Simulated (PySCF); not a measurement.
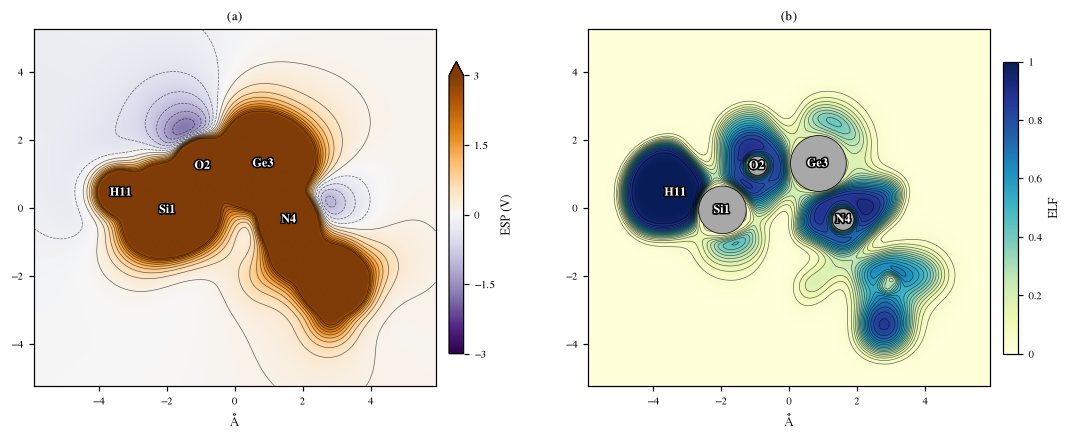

Figure 1: C$_{4}$H$_{13}$GeNOSi (SMILES [SiH3][O][GeH2][N]1CCCC1). (a) molecular electrostatic potential; (b) electron localisation function on the plane of atoms Si1, O2 and Ge3. Grey discs cover the atomic cores in the ELF map.

Geometry: PBE0-D3(BJ)/def2-SVP.

All numbers below come from CAM-B3LYP/def2-SVPD, SCF density, gas phase in PySCF.

```yaml
atoms:
  - { symbol: Si, position_ang: [3.5285, 1.0366, 0.2804] }
  - { symbol: O, position_ang: [3.3006, -0.2415, -0.7478] }
  - { symbol: Ge, position_ang: [1.7939, -1.0524, -1.2823] }
  - { symbol: N, position_ang: [0.3478, -0.4286, -0.3906] }
  - { symbol: C, position_ang: [-0.0854, -0.8494, 0.9246] }
  - { symbol: C, position_ang: [-1.5978, -0.5809, 0.9094] }
  - { symbol: C, position_ang: [-1.7847, 0.5292, -0.1482] }
  - { symbol: C, position_ang: [-0.3710, 0.7909, -0.6948] }
  - { symbol: H, position_ang: [2.8530, 2.2761, -0.2232] }
  - { symbol: H, position_ang: [2.9862, 0.7486, 1.6476] }
  - { symbol: H, position_ang: [4.9926, 1.2992, 0.3900] }
  - { symbol: H, position_ang: [1.6232, -0.7143, -2.7691] }
  - { symbol: H, position_ang: [1.9736, -2.5386, -0.9513] }
  - { symbol: H, position_ang: [0.1674, -1.9046, 1.1133] }
  - { symbol: H, position_ang: [0.3971, -0.2497, 1.7248] }
  - { symbol: H, position_ang: [-2.1397, -1.4897, 0.6095] }
  - { symbol: H, position_ang: [-1.9698, -0.2911, 1.9029] }
  - { symbol: H, position_ang: [-2.4474, 0.1833, -0.9547] }
  - { symbol: H, position_ang: [-2.2310, 1.4432, 0.2699] }
  - { symbol: H, position_ang: [-0.3554, 1.0058, -1.7750] }
  - { symbol: H, position_ang: [0.0755, 1.6682, -0.1814] }
```

Interpret the plot.

Answer. The plane passes through Si, O, Ge, N and H nuclei. Si–O (1.66 Å): the ELF peaks at about 0.85 between the atoms (a polar covalent bond). Ge–O (1.79 Å): the ELF peaks at about 0.85 in the valence shell of O, 0.6 Å from its nucleus, and is about 0.30 at the midpoint. Ge–N (1.81 Å): the ELF peaks at about 0.90 in the valence shell of N, 0.6 Å from its nucleus, and is about 0.50 at the midpoint. Si–H (1.49 Å): the ELF climbs to about 1 towards the hydrogen, as it does in any bond to H. The ELF also peaks beside N4 and O2, away from the bonds: lone-pair regions. Outside the dense part of the molecule the potential is most negative (−1.8 V) near O2.

The TDDFT CAM-B3LYP/def2-SVPD run behind this (21 atoms in its input) took 7.1 min (wall time) on one thread of Arm Neoverse N1, with a peak memory of 1.5 GiB. The host was shared with other jobs.
